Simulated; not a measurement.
## The perfect W wire along [100], 5 atoms a period

Wanted: the relaxed geometry and the bands of the W wire along [100], 5 atoms a period.

Program: an electronic-structure code. Level of theory: DFT PBE, plane waves, PAW; relaxation of a wire's period, in the first sound run; inputs show where later runs differ. Results are calculated unless marked as measured.

### 1. The structure

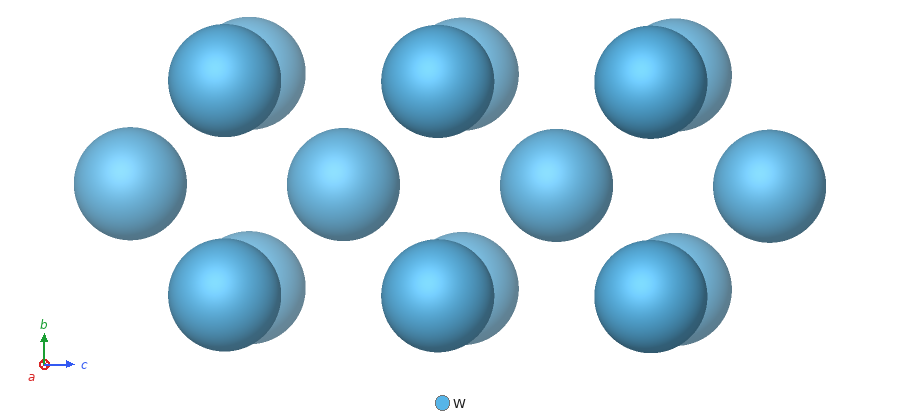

The cell as given, from the side, with the c axis across the page (tungsten blue). 1×1×3 cells are drawn. Some periodic images of atoms are drawn too.

The cell holds 5 atoms: 5 W. Cell: a = 9.970 Å, b = 9.970 Å, c = 3.170 Å, α = 90.0°, β = 90.0°, γ = 90.0°. Vacuum lies along a and b. The structure's axis is c.

### 2. Relaxation of atoms and period

Band widths follow the bond lengths, so the wire is relaxed first. The atoms and the third cell vector are free; the box across stays fixed as vacuum. A Fermi-Dirac smearing is set since the result may be a metal. The pressure printed is a third of the stress's trace over the whole box, vacuum included; only the stress along the axis is relaxed.

Contents of input.yaml:

```yaml
crystal:
  lattice:
    - [9.97, 0.0, 0.0]
    - [0.0, 9.97, 0.0]
    - [0.0, 0.0, 3.17]
  atoms:
    - { symbol: W, position: [0.5, 0.5, 0.0] }
    - { symbol: W, position: [0.341023069, 0.341023069, 0.5] }
    - { symbol: W, position: [0.341023069, 0.658976931, 0.5] }
    - { symbol: W, position: [0.658976931, 0.341023069, 0.5] }
    - { symbol: W, position: [0.658976931, 0.658976931, 0.5] }
kpoints:
  mp_grid: { grid: [1, 1, 26] }
scf:
  occupations: { method: fermi_dirac, width: 0.05 }
hamiltonian:
  xc: pbe
relax:
  cell: { fix: [a, b, alpha, beta, gamma] }
  max_steps: 60
```

On the command line:

```sh
$ dft run input.yaml --threads 8 --pin off --max-ram 16384MiB --backend cpu --events-out ev --progress --plain --runs-dir out
```

Numbers of over 12 decimals in the logs are rounded to 6 here.

The log of the run:

```text
Engine: dft, x86_64-unknown-linux-gnu
Pseudopotentials: kind: paw
Pseudopotential: W, paw, valence charge 14, recommended cutoff 420 eV (normal), W.paw
Functional definition: PBE
  parameter kappa = 0.804
  parameter beta = 0.066725
  exchange = pbe_x(kappa = kappa, mu = beta*pi^2/3)
  correlation = pbe_c(beta = beta)
Crystal: 5 atoms, lattice volume = 315.101 Å³
Basis set: ecut = 420 eV, 6191 PW (Γ), exchange–correlation on 144×144×48 points (8 copies of the dense FFT grid, shifted against one another)
Bands: 42, of which v1, the nominal top of the filled ones, is band 35 counted from 1 (34 counted from 0)
Symmetry: 16 space group operations
Space group: P4/mmm (ITA 123), of the structure as read, at distance tolerance 6.8e-5 Å
k-points: 14 of 26
Non-local potential: W, projectors of the file, l = 0: 3, l = 1: 2, l = 2: 2, l = 3: 1
PAW form: soft (Blöchl's): semilocal exchange-correlation on the pseudo side does not see the compensation charge
PAW one-centre angular grid: W, 590 points (default); XC on 64 Gauss nodes
Initial density: superposition of atomic densities (neutral atoms: chi_scale 0, normalization atom), corrected by the library's trained network
Initial wavefunctions: pseudopotential atomic-orbital guess
Functional: x = pbe(κ = 0.804, μ = 0.219515), c = pbe(β = 0.066725)
SCF iter   1: F=—  HF=-51906.095630 eV  |F-HF|=—  |Δ(HF+E_count)|=         —  Δρ=1.21e-2  dr2=1.10e0  ethr=1.77e-3  ⟨swp⟩=7.8  Hψ=2350  notcnv=0
preconditioner: auto → LDOS  [metal: Δε(μ)=0.094 eV  Ē_g=2.772 eV  σ=0.050 eV  W_gap=0.44  n_scr=46 (ndim 8)  ℏωp=11.5 eV  f_vac=0.478  D(μ)=7.12/eV (n_scr^D=38)  β→1.0]
SCF iter   2: F=—  HF=-51906.042992 eV  |F-HF|=—  |Δ(HF+E_count)|=   5.26e-2  Δρ=9.36e-3  dr2=9.52e-1  ethr=1.57e-3  ⟨swp⟩=3.0  Hψ=1052  notcnv=0
SCF iter   3: F=—  HF=-51905.954957 eV  |F-HF|=—  |Δ(HF+E_count)|=   8.80e-2  Δρ=2.41e-3  dr2=4.82e-2  ethr=1.36e-3  ⟨swp⟩=2.1  Hψ=894  notcnv=0
SCF iter   4: F=—  HF=-51905.948852 eV  |F-HF|=—  |Δ(HF+E_count)|=   6.11e-3  Δρ=7.97e-4  dr2=2.27e-3  ethr=6.89e-5  ⟨swp⟩=2.1  Hψ=918  notcnv=0
SCF iter   5: F=—  HF=-51905.948910 eV  |F-HF|=—  |Δ(HF+E_count)|=   5.83e-5  Δρ=2.72e-4  dr2=2.39e-4  ethr=3.24e-6  ⟨swp⟩=2.7  Hψ=1071  notcnv=0
SCF iter   6: F=—  HF=-51905.949099 eV  |F-HF|=—  |Δ(HF+E_count)|=   1.89e-4  Δρ=6.65e-5  dr2=1.56e-5  ethr=3.41e-7  ⟨swp⟩=2.0  Hψ=797  notcnv=0
SCF iter   7: F=—  HF=-51905.949333 eV  |F-HF|=—  |Δ(HF+E_count)|=   2.34e-4  Δρ=2.31e-5  dr2=1.89e-6  ethr=2.23e-8  ⟨swp⟩=2.4  Hψ=919  notcnv=0
SCF iter   8: F=-51905.949334 eV  HF=-51905.949334 eV  |F-HF|=1.46e-7  |Δ(HF+E_count)|=   1.35e-6  Δρ=5.08e-6  dr2=6.10e-8  ethr=1.43e-10  ⟨swp⟩=4.4  Hψ=2652  notcnv=0
SCF 1 converged in 8 iterations: F = -51905.949334 eV  dr2 = 6.10e-8
  greatest PAW one-centre occupation: 1.000 electrons in one spin orbital (limit 2), on the W atom at site 0 (counted from 0), in its partial waves of l = 0
relax step   1: F+E_penalty+E_count = -51905.94933414 eV  Δ(F+E_penalty+E_count) = +0.000e0 eV  max|allowed force component| = 2.984e0 eV/Å  Δτ_max = 0.0000 Å  P = -9.876 GPa  Ω = 315.101 Å³  fix = [a, b, alpha, beta, gamma]  reactions: a -9.660, b -9.660 GPa  (8 SCF iters, dr2 threshold 1.00e-7 eV, accepted)
Crystal: 5 atoms, lattice volume = 308.650 Å³
Basis set: ecut = 420 eV, 6039 PW (Γ), exchange–correlation on 144×144×48 points (8 copies of the dense FFT grid, shifted against one another)
Initial density: handed on by an earlier stage of this run
Initial wavefunctions: those handed on with the density
SCF iter   1: F=—  HF=-51909.157059 eV  |F-HF|=—  |Δ(HF+E_count)|=         —  Δρ=2.20e-2  dr2=3.89e0  ethr=3.10e-3  ⟨swp⟩=10.6  Hψ=2707  notcnv=0
preconditioner: auto → LDOS  [metal: Δε(μ)=0.056 eV  Ē_g=3.547 eV  σ=0.050 eV  W_gap=0.27  n_scr=46 (ndim 8)  ℏωp=11.6 eV  f_vac=0.531  D(μ)=8.00/eV (n_scr^D=46)  β→1.0]
SCF iter   2: F=—  HF=-51908.750288 eV  |F-HF|=—  |Δ(HF+E_count)|=   4.07e-1  Δρ=9.11e-3  dr2=5.00e-1  ethr=3.10e-3  ⟨swp⟩=3.0  Hψ=1053  notcnv=0  defer=3
SCF iter   3: F=—  HF=-51908.729239 eV  |F-HF|=—  |Δ(HF+E_count)|=   2.10e-2  Δρ=2.76e-3  dr2=8.41e-2  ethr=7.14e-4  ⟨swp⟩=3.0  Hψ=945  notcnv=0  defer=3
SCF iter   4: F=—  HF=-51908.720835 eV  |F-HF|=—  |Δ(HF+E_count)|=   8.40e-3  Δρ=8.70e-4  dr2=5.97e-3  ethr=1.20e-4  ⟨swp⟩=2.7  Hψ=963  notcnv=0
SCF iter   5: F=—  HF=-51908.720713 eV  |F-HF|=—  |Δ(HF+E_count)|=   1.22e-4  Δρ=2.22e-4  dr2=3.13e-4  ethr=8.52e-6  ⟨swp⟩=2.1  Hψ=824  notcnv=0
SCF iter   6: F=—  HF=-51908.720974 eV  |F-HF|=—  |Δ(HF+E_count)|=   2.61e-4  Δρ=7.03e-5  dr2=2.00e-5  ethr=4.46e-7  ⟨swp⟩=2.4  Hψ=907  notcnv=0
SCF iter   7: F=—  HF=-51908.720993 eV  |F-HF|=—  |Δ(HF+E_count)|=   1.93e-5  Δρ=3.03e-5  dr2=5.08e-6  ethr=2.85e-8  ⟨swp⟩=2.1  Hψ=818  notcnv=0
SCF iter   8: F=-51908.720994 eV  HF=-51908.720994 eV  |F-HF|=5.48e-8  |Δ(HF+E_count)|=   4.26e-7  Δρ=7.32e-6  dr2=1.85e-7  ethr=7.14e-10  ⟨swp⟩=4.6  Hψ=2599  notcnv=0
SCF 2 converged in 8 iterations: F = -51908.720994 eV  dr2 = 1.85e-7
  greatest PAW one-centre occupation: 1.000 electrons in one spin orbital (limit 2), on the W atom at site 4 (counted from 0), in its partial waves of l = 0
relax step   2: F+E_penalty+E_count = -51908.72099383 eV  Δ(F+E_penalty+E_count) = -2.772e0 eV  max|allowed force component| = 1.280e0 eV/Å  Δτ_max = 0.1940 Å  P = -3.287 GPa  Ω = 308.650 Å³  energy of the carried Pulay correction = +5.519e-4 eV  fix = [a, b, alpha, beta, gamma]  reactions: a -3.884, b -3.884 GPa  (8 SCF iters, dr2 threshold 5.00e-7 eV, accepted)
Crystal: 5 atoms, lattice volume = 319.295 Å³
Basis set: ecut = 420 eV, 6247 PW (Γ), exchange–correlation on 144×144×48 points (8 copies of the dense FFT grid, shifted against one another)
SCF iter   1: F=—  HF=-51909.373413 eV  |F-HF|=—  |Δ(HF+E_count)|=         —  Δρ=2.26e-2  dr2=4.19e0  ethr=3.10e-3  ⟨swp⟩=12.9  Hψ=3006  notcnv=0
preconditioner: auto → LDOS  [metal: Δε(μ)=0.017 eV  Ē_g=4.134 eV  σ=0.050 eV  W_gap=0.09  n_scr=46 (ndim 8)  ℏωp=11.4 eV  f_vac=0.572  D(μ)=8.22/eV (n_scr^D=54)  β→1.0]
SCF iter   2: F=—  HF=-51909.096585 eV  |F-HF|=—  |Δ(HF+E_count)|=   2.77e-1  Δρ=1.47e-2  dr2=2.39e0  ethr=3.10e-3  ⟨swp⟩=3.5  Hψ=1093  notcnv=0  defer=7
SCF iter   3: F=—  HF=-51908.867383 eV  |F-HF|=—  |Δ(HF+E_count)|=   2.29e-1  Δρ=2.71e-3  dr2=6.46e-2  ethr=3.10e-3  ⟨swp⟩=2.7  Hψ=1063  notcnv=0  defer=2
SCF iter   4: F=—  HF=-51908.865890 eV  |F-HF|=—  |Δ(HF+E_count)|=   1.49e-3  Δρ=8.25e-4  dr2=2.06e-3  ethr=9.23e-5  ⟨swp⟩=2.0  Hψ=948  notcnv=0  defer=2
SCF iter   5: F=—  HF=-51908.867305 eV  |F-HF|=—  |Δ(HF+E_count)|=   1.41e-3  Δρ=3.07e-4  dr2=3.57e-4  ethr=2.95e-6  ⟨swp⟩=2.8  Hψ=1121  notcnv=0  defer=2
SCF iter   6: F=—  HF=-51908.867832 eV  |F-HF|=—  |Δ(HF+E_count)|=   5.27e-4  Δρ=1.26e-4  dr2=3.85e-5  ethr=5.10e-7  ⟨swp⟩=2.1  Hψ=833  notcnv=0  defer=2
SCF iter   7: F=—  HF=-51908.867894 eV  |F-HF|=—  |Δ(HF+E_count)|=   6.18e-5  Δρ=3.78e-5  dr2=3.74e-6  ethr=5.50e-8  ⟨swp⟩=2.1  Hψ=809  notcnv=0  defer=2
SCF iter   8: F=-51908.867901 eV  HF=-51908.867900 eV  |F-HF|=6.05e-7  |Δ(HF+E_count)|=   6.38e-6  Δρ=1.12e-5  dr2=1.99e-7  ethr=7.14e-10  ⟨swp⟩=6.4  Hψ=2495  notcnv=0
SCF 3 converged in 8 iterations: F = -51908.867901 eV  dr2 = 1.99e-7
relax step   3: F+E_penalty+E_count = -51908.86790058 eV  Δ(F+E_penalty+E_count) = -1.469e-1 eV  max|allowed force component| = 1.598e0 eV/Å  Δτ_max = 0.1979 Å  P = +4.746 GPa  Ω = 319.295 Å³  energy of the carried Pulay correction = -3.489e-4 eV  fix = [a, b, alpha, beta, gamma]  reactions: a +4.181, b +4.181 GPa  (8 SCF iters, dr2 threshold 5.00e-7 eV, accepted)
[...]
relax step   4: F+E_penalty+E_count = -51909.19163353 eV  Δ(F+E_penalty+E_count) = -3.237e-1 eV  max|allowed force component| = 2.339e-1 eV/Å  Δτ_max = 0.0814 Å  P = -0.202 GPa  Ω = 320.770 Å³  energy of the carried Pulay correction = -4.697e-4 eV  fix = [a, b, alpha, beta, gamma]  reactions: a -0.658, b -0.658 GPa  (7 SCF iters, dr2 threshold 5.00e-7 eV, accepted)
[...]
relax step   5: F+E_penalty+E_count = -51909.24867773 eV  Δ(F+E_penalty+E_count) = -5.704e-2 eV  max|allowed force component| = 4.483e-2 eV/Å  Δτ_max = 0.0326 Å  P = +0.163 GPa  Ω = 328.105 Å³  energy of the carried Pulay correction = -1.057e-3 eV  fix = [a, b, alpha, beta, gamma]  reactions: a -0.119, b -0.119 GPa  (7 SCF iters, dr2 threshold 5.00e-7 eV, accepted)
[...]
relax step   6: F+E_penalty+E_count = -51909.28754304 eV  Δ(F+E_penalty+E_count) = -3.887e-2 eV  max|allowed force component| = 1.021e-1 eV/Å  Δτ_max = 0.0402 Å  P = +0.346 GPa  Ω = 339.620 Å³  energy of the carried Pulay correction = -1.937e-3 eV  fix = [a, b, alpha, beta, gamma]  reactions: a +0.267, b +0.267 GPa  (7 SCF iters, dr2 threshold 5.00e-7 eV, accepted)
[...]
relax step   7: F+E_penalty+E_count = -51909.29210003 eV  Δ(F+E_penalty+E_count) = -4.557e-3 eV  max|allowed force component| = 3.864e-2 eV/Å  Δτ_max = 0.0022 Å  P = -0.050 GPa  Ω = 342.938 Å³  energy of the carried Pulay correction = -2.181e-3 eV  fix = [a, b, alpha, beta, gamma]  reactions: a -0.078, b -0.078 GPa  (6 SCF iters, dr2 threshold 5.00e-7 eV, accepted)
[...]
relax step   8: F+E_penalty+E_count = -51909.29285791 eV  Δ(F+E_penalty+E_count) = -7.579e-4 eV  max|allowed force component| = 1.427e-3 eV/Å  Δτ_max = 0.0071 Å  P = +0.021 GPa  Ω = 344.909 Å³  energy of the carried Pulay correction = -2.324e-3 eV  fix = [a, b, alpha, beta, gamma]  reactions: a +0.021, b +0.021 GPa  (7 SCF iters, dr2 threshold 9.33e-8 eV, accepted)
Initial wavefunctions: pseudopotential atomic-orbital guess (no wavefunctions were taken with the density)
iter 1 solved again at ethr=2.81e-7 eV; its pass at ethr=3.10e-3 eV (dr2=1.97e-4 eV) is discarded
SCF iter   1: F=—  HF=-51909.293628 eV  |F-HF|=—  |Δ(HF+E_count)|=         —  Δρ=1.83e-4  dr2=1.87e-5  ethr=2.81e-7  ⟨swp⟩=4.3  Hψ=4191  notcnv=0
preconditioner: auto → LDOS  [metal: Δε(μ)=0.025 eV  Ē_g=3.496 eV  σ=0.050 eV  W_gap=0.13  n_scr=54 (ndim 8)  ℏωp=11.0 eV  f_vac=0.564  D(μ)=9.79/eV (n_scr^D=62)  β→1.0]
SCF iter   2: F=—  HF=-51909.295997 eV  |F-HF|=—  |Δ(HF+E_count)|=   2.37e-3  Δρ=2.95e-5  dr2=1.33e-5  ethr=2.67e-8  ⟨swp⟩=3.9  Hψ=1309  notcnv=0
SCF iter   3: F=—  HF=-51909.295972 eV  |F-HF|=—  |Δ(HF+E_count)|=   2.52e-5  Δρ=1.23e-5  dr2=1.10e-6  ethr=1.90e-8  ⟨swp⟩=2.0  Hψ=765  notcnv=0
SCF iter   4: F=—  HF=-51909.296210 eV  |F-HF|=—  |Δ(HF+E_count)|=   2.38e-4  Δρ=6.23e-6  dr2=5.00e-7  ethr=1.57e-9  ⟨swp⟩=2.2  Hψ=922  notcnv=0
SCF iter   5: F=—  HF=-51909.296210 eV  |F-HF|=—  |Δ(HF+E_count)|=   1.51e-7  Δρ=1.62e-6  dr2=1.25e-8  ethr=7.14e-10  ⟨swp⟩=2.0  Hψ=806  notcnv=0
SCF iter   6: F=—  HF=-51909.296210 eV  |F-HF|=—  |Δ(HF+E_count)|=   4.34e-9  Δρ=4.26e-7  dr2=9.57e-10  ethr=1.78e-11  ⟨swp⟩=2.4  Hψ=1052  notcnv=0
SCF iter   7: F=—  HF=-51909.296210 eV  |F-HF|=—  |Δ(HF+E_count)|=  3.78e-10  Δρ=1.31e-7  dr2=8.64e-11  ethr=1.37e-12  ⟨swp⟩=2.0  Hψ=801  notcnv=0
SCF iter   8: F=-51909.296210 eV  HF=-51909.296210 eV  |F-HF|=0.00e0  |Δ(HF+E_count)|=  3.64e-11  Δρ=4.01e-8  dr2=3.51e-12  ethr=1.00e-12  ⟨swp⟩=5.4  Hψ=2164  notcnv=0
SCF 9 converged in 8 iterations: F = -51909.296210 eV  dr2 = 3.51e-12
relax step   9: F+E_penalty+E_count = -51909.29621026 eV  Δ(F+E_penalty+E_count) = -3.352e-3 eV  max|allowed force component| = 5.634e-4 eV/Å  Δτ_max = 0.0000 Å  P = +0.025 GPa  Ω = 344.909 Å³  fix = [a, b, alpha, beta, gamma]  reactions: a +0.022, b +0.022 GPa  stress off target by 3.12e-2 GPa on what of the cell is left free  SCF on the basis re-selected at this cell (its energy is not comparable with the rows above)  (8 SCF iters)
basis re-selected at this cell: Δ(F+E_penalty+E_count) = -3.352e-3 eV, ΔP = +0.004 GPa vs the last step (what re-selecting the basis moved, of the pressure what is left beyond the Pulay correction that the steps carried, after the strain that the cell walked since its last selection, with what the two solves' SCF thresholds leave and, on support functions, any second-order correction that the steps lacked; it is no m [...]
SCF converged after 8 iterations
Free energy (F): -51909.296210 eV
Harris-Foulkes:  -51909.296210 eV  (|F-HF|=0.00e0)
Internal energy: -51909.217781 eV  (E = F + TS)
E sigma→0 (E₀):  -51909.256996 eV
Entropy (-TS):   -0.078429 eV (-15.686 meV/atom)
Fermi energy:    2.623952 eV
--- Per-component energies (eV) ---
  E_band       = -1763.935827
  E_kinetic    = 2238.339763
  E_local      = -20990.563198  (includes V_loc(G=0)·N_el)
  E_nonlocal   = 22.088330
  E_hartree    = 9384.657808
  E_xc         = -1320.320260
  E_vxc        = -1174.865760  (∫ρ·V_xc dr)
  E_paw        = -42816.229793  (= ΣΔE_a)
  E_vpaw       = -628.250187  (= ΣTr[D̂ρ^β])
  E_aug_tail   = -0.000304  (compensation charges beyond the density's cutoff)
  E_ewald      = 1572.809874
  E_smearing   = -0.078429  (= −TS)
  E_closure    = 0.000000  (closes the sum)
  Σ components = -51909.296210   (vs F -51909.296210, Δ=0.00e0)
--- Forces (eV/Å), atoms counted from 1 ---
  atom   1  W      0.00000000    -0.00000000     0.00000000
  atom   2  W     -0.00056339    -0.00056339     0.00000000
  atom   3  W     -0.00056339     0.00056339     0.00000000
  atom   4  W      0.00056339    -0.00056339     0.00000000
  atom   5  W      0.00056339     0.00056339     0.00000000
  max |Σ_I F_I| component: 2.17e-19 eV/Å
--- Stress (GPa, compression-positive) ---
        0.022213       0.000000       0.000000
        0.000000       0.022213       0.000000
        0.000000       0.000000       0.031225
  P = ⅓ Tr σ = 0.0252 GPa (0.252 kbar)
--- Relaxed structure (8 steps of the walk, 8 accepted, 1 SCFs on fresh bases) ---
  F+E_penalty+E_count = -51909.29621026 eV   max|allowed force component| = 5.634e-4 eV/Å   (the final SCF, on the basis selected at the relaxed cell)
  cell:  # Å, volume = 344.9086 Å³
    - [9.97, 0.0, 0.0]
    - [0.0, 9.97, 0.0]
    - [0.0, 0.0, 3.469874]
  atoms:
    - { symbol: W, position: [0.5, 0.5, 0.0] }
    - { symbol: W, position: [0.368867, 0.368867, 0.5] }
    - { symbol: W, position: [0.368867, 0.631133, 0.5] }
    - { symbol: W, position: [0.631133, 0.368867, 0.5] }
    - { symbol: W, position: [0.631133, 0.631133, 0.5] }
```

The job ended after 14 s (8 threads of Intel Xeon 6975P-C (Granite Rapids), shared host; peak memory 1.1 GiB; 92 s of CPU time).

Step by step:

```csv
step,energy less that of the first step (eV),largest force component (eV/Å),pressure (GPa),volume (Å³)
1,0.0000,2.9845,-9.88,315.10
2,-2.7717,1.2803,-3.29,308.65
3,-2.9186,1.5984,4.75,319.30
4,-3.2423,0.2339,-0.20,320.77
5,-3.2993,0.0448,0.16,328.11
6,-3.3382,0.1021,0.35,339.62
7,-3.3428,0.0386,-0.05,342.94
8,-3.3435,0.0014,0.02,344.91
9*,-3.3469,0.0006,0.03,344.91
```

Relaxation steps marked * repeat the geometry before them on a plane-wave basis chosen anew for their cell, so energy and pressure can jump there.

Forces are held to the 16 operations that the run works with; a distortion that breaks them can't arise in this run.

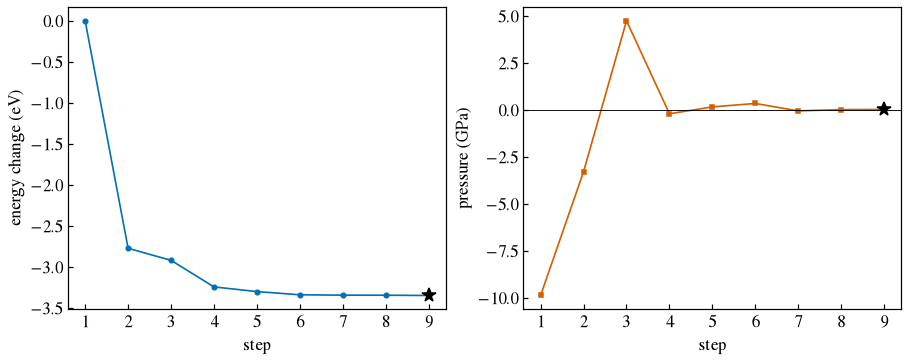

Energy and pressure along the relaxation. Stars mark steps on a basis chosen anew.

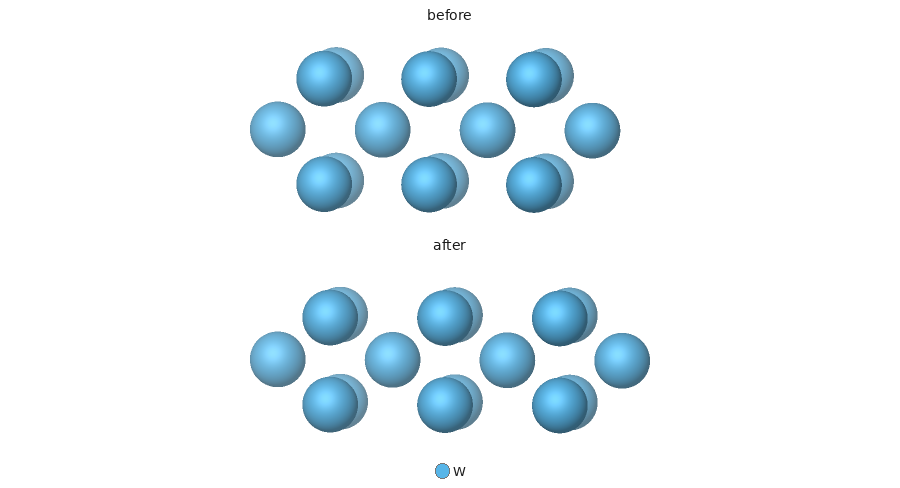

Before and after, at one scale.

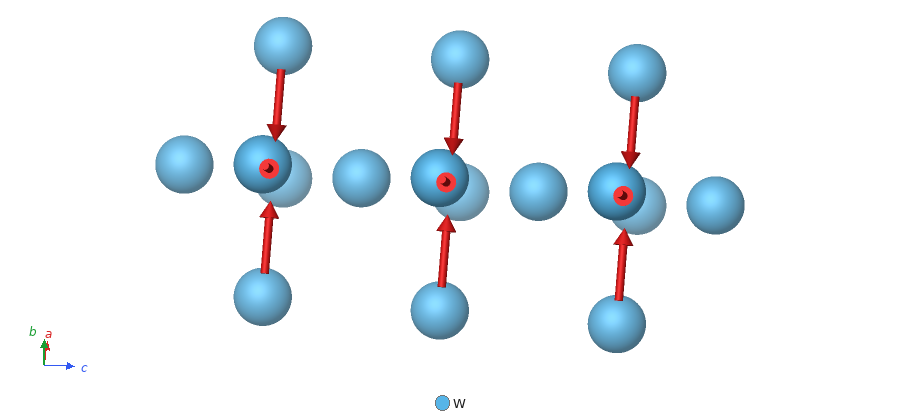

Displacements in the relaxation, exaggerated, measured against the changing cell; the longest in the cell stands for 0.39 Å. 1×1×3 cells are drawn. Some periodic images of atoms are drawn too.

```csv
cell as run,before,after,change
c (Å),3.170,3.470,+9.5 %
```

The atoms that moved most (Å, along periodic axes as changes of fractional coordinates times the final cell, across vacuum about the mean position):

```csv
atom,dx,dy,dz,length
W2,0.278,0.278,0.000,0.393
W3,0.278,-0.278,0.000,0.393
W4,-0.278,0.278,0.000,0.393
W5,-0.278,-0.278,0.000,0.393
```

The relaxed structure:

```cif
data_structure
_symmetry_space_group_name_H-M 'P 1'
_symmetry_Int_Tables_number 1
_cell_length_a 9.9700
_cell_length_b 9.9700
_cell_length_c 3.4699
_cell_angle_alpha 90.000
_cell_angle_beta 90.000
_cell_angle_gamma 90.000
_cell_volume 344.91
loop_
_atom_site_label
_atom_site_type_symbol
_atom_site_fract_x
_atom_site_fract_y
_atom_site_fract_z
_atom_site_occupancy
W1 W 0.50000 0.50000 0.00000 1
W2 W 0.36887 0.36887 0.50000 1
W3 W 0.36887 0.63113 0.50000 1
W4 W 0.63113 0.36887 0.50000 1
W5 W 0.63113 0.63113 0.50000 1
```

Numbers from this step:

| Item | Value |
| --- | --- |
| energy at zero smearing | -51909.2570 eV |
| cell length along the wire | 3.470 Å |

The cell's length comes to 3.470 Å with spin left out.

[end of part 1 of 4]

[Logs are printed without paths, hosts, clocks, repeated set-up lines and the standing remarks that a program may print on its own settings, such as how far it seeks lower states.]

[Hosts, paths, dates, database ids (printed as entryN), source tags and the programs' standing remarks are cut or masked in the printed files.]
